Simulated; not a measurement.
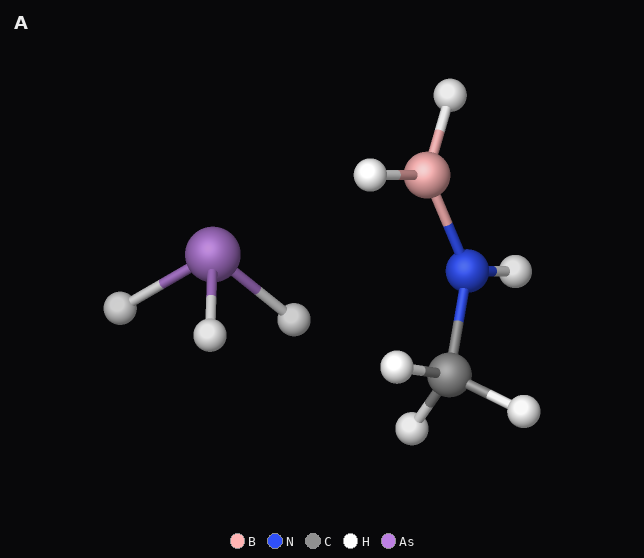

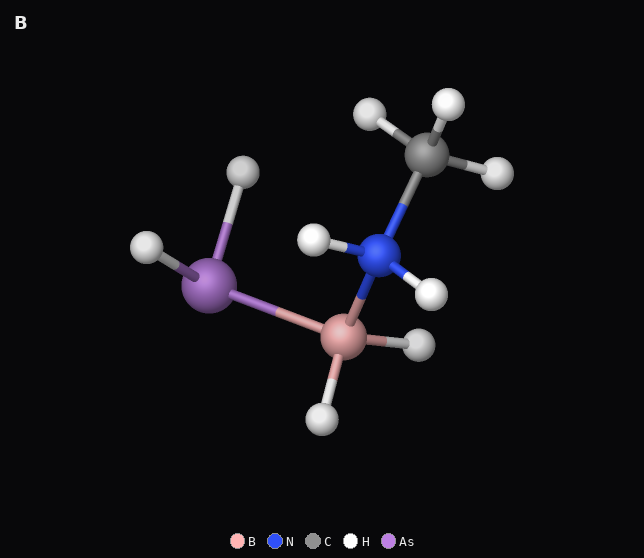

2 stationary structures of one formula. Geometries: PBE0-D4/def2-TZVP. Electronic energies: PBE-D4/def2-TZVPP, without zero-point energy. Each is one conformer, not always the lowest.

Question: Which structure is the most stable?

Answer: B is lowest (a minimum); A lies 0.147 eV above it (a minimum).

Give E(B) − E(A) in eV at these levels too: PBE-D4/def2-SVP; CAM-B3LYP-D4/def2-TZVPP; RHF-MP2 (frozen core)/def2-QZVPP; PBE-D4/STO-3G; B97M-V/def2-TZVPP; PBE-QIDH (frozen core)/def2-TZVPP; ωB97M-V/def2-SVP; B3LYP-D4/6-31G.

```csv
level,E(B) − E(A) (eV)
PBE-D4/def2-SVP,−0.139
CAM-B3LYP-D4/def2-TZVPP,+0.037
RHF-MP2 (frozen core)/def2-QZVPP,−0.176
PBE-D4/STO-3G,−0.230
B97M-V/def2-TZVPP,−0.003
PBE-QIDH (frozen core)/def2-TZVPP,−0.222
ωB97M-V/def2-SVP,−0.056
B3LYP-D4/6-31G,−0.097
```

Run times: 18 timed runs behind this (inputs of 13 atoms) needed 0.25 to 15 s of wall time each (median 1.7 s), on 8 threads of Arm Neoverse V2. The hosts were shared with other jobs. The program was a development build.
